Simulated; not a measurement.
Cs8Sn8I23Si: several calculations on one system

### Relaxation

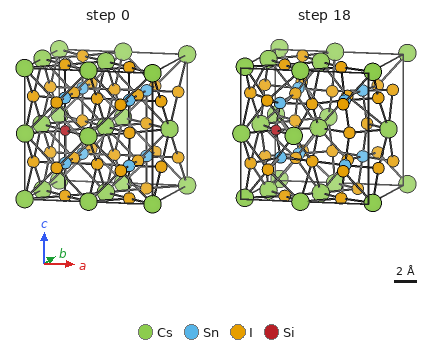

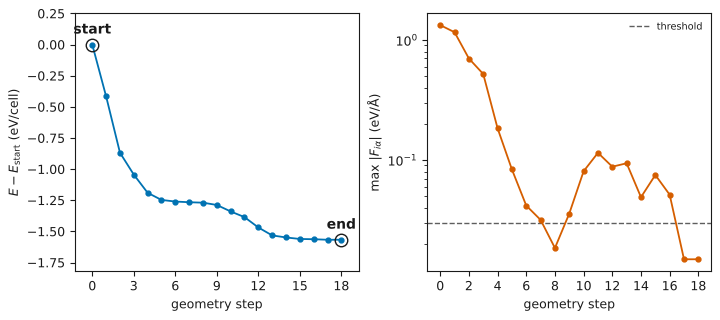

First and last geometry of a relaxation of a defect cell of composition Cs8Sn8I23Si (cell charge −2), with the history of the run. The picture is a ball-and-stick view of the cell of the calculation, seen slightly off an axis.

Level of theory: DFT, PBEsol, PAW, plane waves. Set-up: plane-wave cutoff 420 eV; k-point mesh 1 × 1 × 1; mesh shifted by (0.25, 0.25, 0.25); collinear spin; atoms relaxed in a fixed cell; force threshold 0.03 eV/Å; at most 80 steps.

**Did the run converge, and what did it change?**

It converged. Over 18 geometry steps the energy falls by 1.567 eV per cell of the calculation. Largest force component: 1.3 eV/Å at the start, 0.015 eV/Å at the end. The forces were under the threshold at step 8 (counted from 0), but the run went on from there. A Cs atom moves most: 1.03 Å along −a. By element the largest moves are Cs 1.03 Å, I 0.67 Å, Sn 0.54 Å, Si 0.51 Å. The cell stays as it was. Some distances before and after: Cs–I 4.379 → 5.724 Å, Cs–I 4.399 → 5.720 Å, Cs–I 4.411 → 5.711 Å, Cs–I 4.386 → 5.662 Å. Near contacts open, among them: Cs–I (4.38 → 5.72 Å), Cs–I (4.40 → 5.72 Å). Among the angles between lasting bonds that change: Cs–I–Sn 89.8° → 117.2°, Sn–I–Sn 178.7° → 152.3°, Cs–I–Sn 90.6° → 116.7°.

```csv
step,"E − E(0), meV/atom","largest force component, eV/Å"
0,0.00,1.3276
1,-10.38,1.1584
2,-21.70,0.6999
3,-26.09,0.5199
4,-29.74,0.1836
5,-31.18,0.0834
6,-31.50,0.0417
7,-31.64,0.0317
8,-31.73,0.0185
9,-32.19,0.0358
10,-33.49,0.0806
11,-34.63,0.1147
12,-36.71,0.0879
13,-38.30,0.0939
14,-38.71,0.0490
15,-39.02,0.0750
16,-39.07,0.0514
17,-39.17,0.0149
18,-39.17,0.0149
```

Limits of the set-up: the cell is charged, on a uniform background, and energies carry no finite-size correction.

### Relaxation

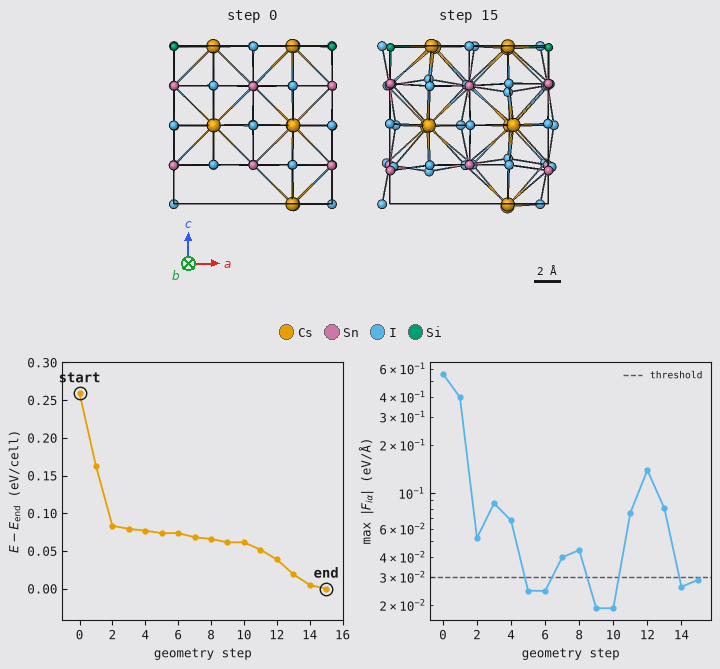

First and last geometry of a relaxation of a defect cell of composition Cs8Sn8I23Si, with the history of the run. Style: ball-and-stick. Shown: the cell of the calculation (origin shifted), along the b axis.

Method: DFT, PBEsol, PAW, plane waves. Settings: plane-wave cutoff 420 eV; k-point mesh 1 × 1 × 1; mesh shifted by (0.25, 0.25, 0.25); collinear spin; atoms relaxed in a fixed cell; force threshold 0.03 eV/Å; at most 80 steps.

Did the run converge, and what did it change?

It converged. An I atom moves most: 0.64 Å along −a. Largest moves by element: I 0.64 Å, Sn 0.40 Å, Cs 0.39 Å, Si 0.12 Å. The cell doesn't change. Among the contacts that change: Cs–I 4.369 → 5.228 Å, Cs–I 4.361 → 5.140 Å, Cs–I 4.344 → 5.034 Å, Cs–I 4.369 → 5.054 Å. Bond angles that change, for instance: Sn–I–Sn 179.0° → 157.4°, Sn–I–Sn 179.2° → 158.4°, Sn–I–Sn 179.4° → 159.6°. After 15 geometry steps the energy has fallen by 0.259 eV per cell of the calculation. The largest force component goes from 0.56 to 0.029 eV/Å. The forces were under the threshold at step 5 (counted from 0), but the run went on from there. The run took 18 s on 1 × NVIDIA GB200 with 8 threads of Arm Neoverse-V2, peak memory 2.4 GiB.

### Defect

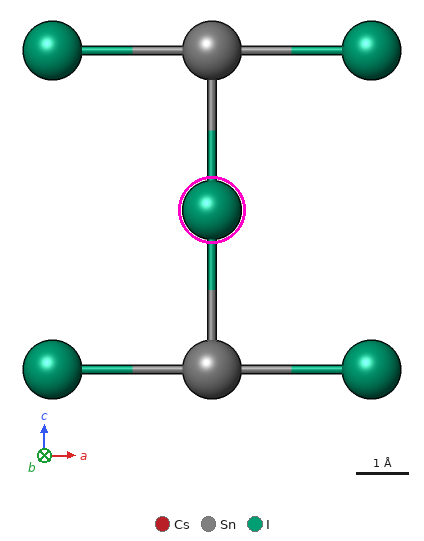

Perfect CsSnI3. Style: ball-and-stick. Shown: the atoms within 5.4 Å of one point, in a slice 4.2 Å thick across the line of sight, along the b axis.

Level of theory: DFT, PBEsol, PAW, plane waves. Settings: plane-wave cutoff 420 eV; k-point mesh 1 × 1 × 1; mesh shifted by (0.25, 0.25, 0.25); collinear spin. Fermi-Dirac smearing of 0.01 eV. The axes drawn are those of the host's conventional cell.

An iodine atom is replaced by silicon at the ringed place, in charge state 0. The supercell has 40 sites, and the atoms are relaxed at the host's cell.

Question: Predict the relaxed surroundings of the defect.

Answer: In the host the I atom has 2 Sn at 3.08 Å; the Si atom ends with 2 Sn at 2.73 to 2.82 Å. Of the host's atoms, an iodine atom moves furthest from its site, by 0.65 Å. The Si atom itself moves about 0.14 Å from where it was put, the exact value depending on how a shift of the host is counted. The cell's net moment is 3.00 μB.

The relaxed defect, seen from the same direction:

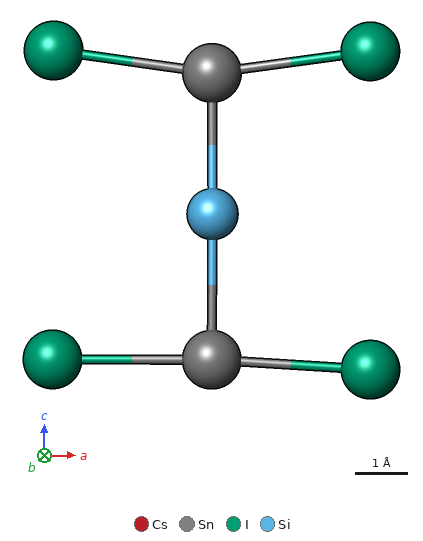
